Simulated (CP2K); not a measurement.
# N 1s spectrum of 3-ethynylpyridine

3-ethynylpyridine (C₇H₅N) as a free molecule: its N 1s excitations, computed by linear-response time-dependent DFT in CP2K (PBE with 45 % exact exchange, aug-cc-pVDZ basis) at a relaxed geometry; the core level is corrected by the GW2X method. Each line is drawn as a Gaussian of 0.4 eV full width. The dashed line marks the ionisation threshold.

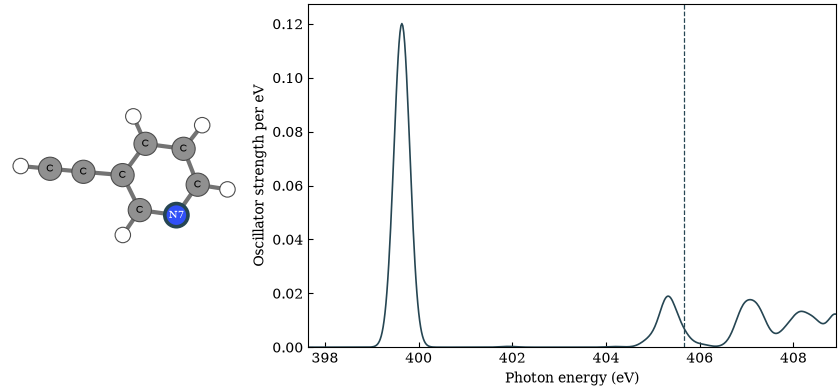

The first maximum lies at 399.6 eV, 6.0 eV below the threshold at 405.7 eV. N 1s lines computed in this way usually lie within about 1 eV of measured ones; vibrations are left out. Past the threshold the finite basis replaces the continuum by separate lines, which shouldn't be read one by one.

Run time: 44 s on 2 threads of Arm Neoverse V1, shared host (CP2K, core-level spectrum, PBEh(45%), all-electron, C7H5N, 13 atoms, basis aug-cc-pVDZ).
